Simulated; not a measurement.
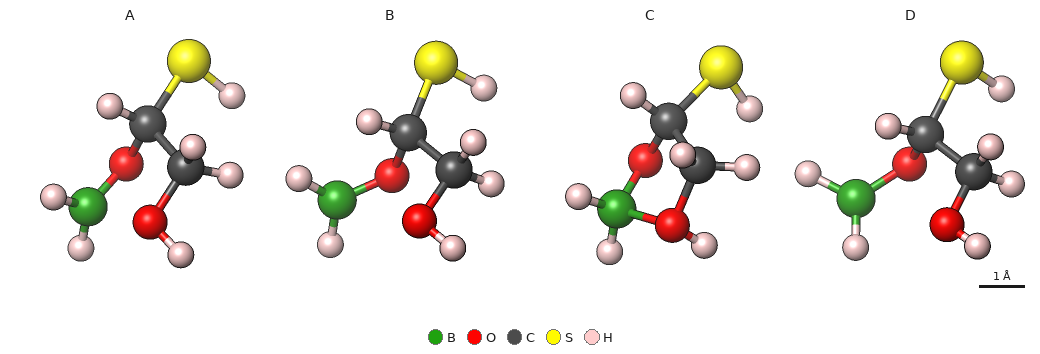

4 geometries from one relaxation of C2H7BO2S, in shuffled order. A ball-and-stick model, seen at a tilt.

The run was meant to prepare an end point of a later path (hydrogen shift) calculation, from a guessed geometry; whether the relaxed structure still is that end point isn't judged here.

These are results of an electronic-structure code, UKS CAM-B3LYP-D4/STO-3G, not measurements. Set-up: collinear spin; force threshold 0.02 eV/Å; at most 50 steps.

**Put them in the order of the run, from the start to the converged end.**

D, B, A, C. They are steps 0, 6, 18, 30, at +2.723 eV, +0.982 eV, +0.628 eV relative to the last. Over 30 geometry steps the energy falls by 2.723 eV. The largest force component goes from 5.5 to 0.02 eV/Å. The largest move after the best rigid fit is that of an H atom, 1.77 Å. By element the largest moves are H 1.77 Å, B 0.80 Å, O 0.69 Å, S 0.61 Å, C 0.46 Å. Near-neighbour distances that change, for instance: B–O 3.104 → 1.672 Å, C–O 1.420 → 1.496 Å, H–O 0.942 → 1.016 Å, H–S 1.401 → 1.354 Å. New bonds form: B–O (3.10 → 1.67 Å). Bond angles that change, for instance: O–B–H 123.8° → 113.2°, S–C–C 105.0° → 114.0°, B–O–C 111.0° → 105.4°. Among other motions, torsion angles change about C–O by about 80°, C–C by about 50°, C–O by about 50°.

Limits of the set-up: STO-3G is a minimal basis, so the numbers are rough.

Timing: the CAM-B3LYP-D4/STO-3G relaxation behind this (13 atoms in its input) needed 2.7 min of wall time on one thread of Arm Neoverse V2. The command was `dft run input.yaml --threads 1 --pin off --max-ram 2048MiB --backend cpu --events-out ev --progress --plain --runs-dir out`. The host was shared with other jobs. The program was a development build.
